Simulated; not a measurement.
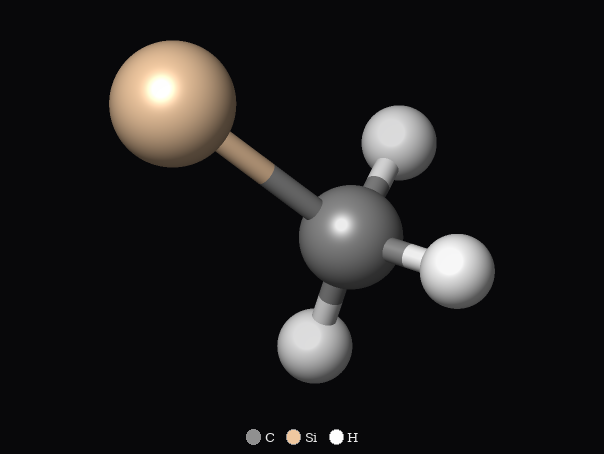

Simulated data, not a measurement (program: the program).

Rendered structure (ball-and-stick style).

Charge −1, singlet.

Identify the structure.

The species is CH3Si(-). Coordination: 1 C tetrahedral.

Cost: the PBE0-D4/def2-TZVPD run behind this (5 atoms in its input) took 17 s on 2 threads of Arm Neoverse V1. The host was shared with other jobs. The program was a development build.
